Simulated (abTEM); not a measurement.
# How IrO₂ diffracts electrons along [001]

IrO₂ in the tetragonal space group P4₂/mnm; a = 4.523 Å and c = 3.177 Å. A parallel beam of 300 keV electrons enters along [001]; the intensities behind ever thicker crystals come from a multislice simulation (abTEM), averaged over 3 snapshots of vibrating atoms. Each diffracted beam stands for itself alone; its equivalents by symmetry are as strong.

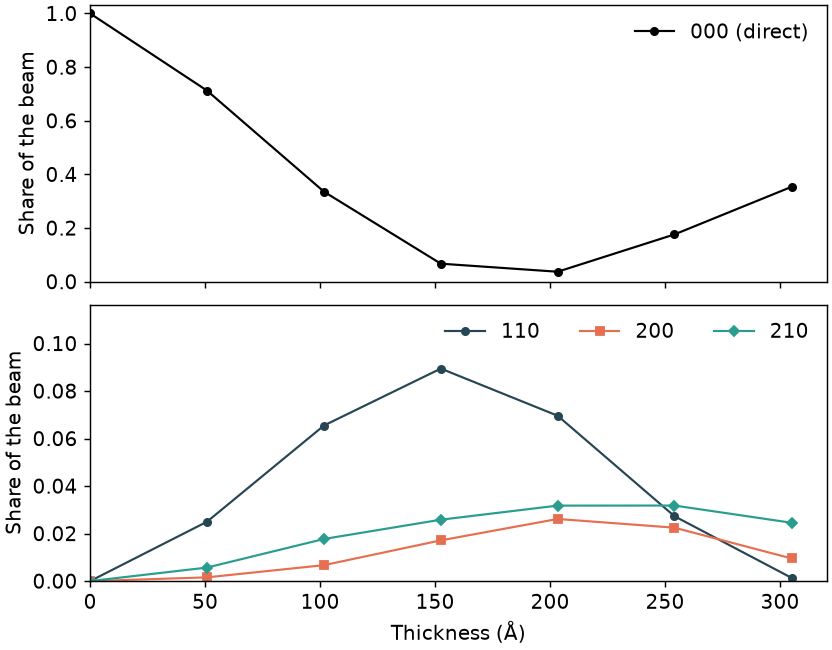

The direct beam falls to 4 % near 203 Å and is back at 35 % near 305 Å. Electrons scatter so strongly that those in the diffracted beams are scattered back again; in thick crystals intensity swings to and fro between the beams. The strongest diffracted beam, 110, reaches 8.9 % at 152 Å.

Measured cost: 55 s on 1 thread of Arm Neoverse N1, shared host (abTEM, diffraction pattern, IrO2).
